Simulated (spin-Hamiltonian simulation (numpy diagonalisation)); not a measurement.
# Mo⁵⁺: resonance fields against angle

Each point is a computed resonance of Mo⁵⁺ at 9.4 GHz for one direction of the field in the xy plane. Spin S = 1/2; g = 1.9316, 1.9372 and 1.9724 along x, y and z. Nuclei are left out.

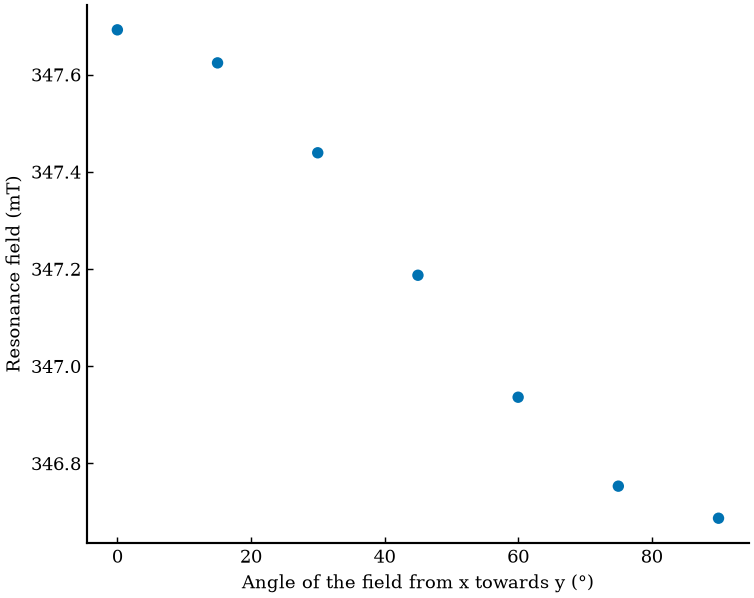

A spin 1/2 has one line at each angle. It sits at 347.7 mT with the field along x and at 346.7 mT along y, which gives g = 1.932 and 1.937 by hν = g μ_B B. In between g follows g² = gx² cos²θ + gy² sin²θ.
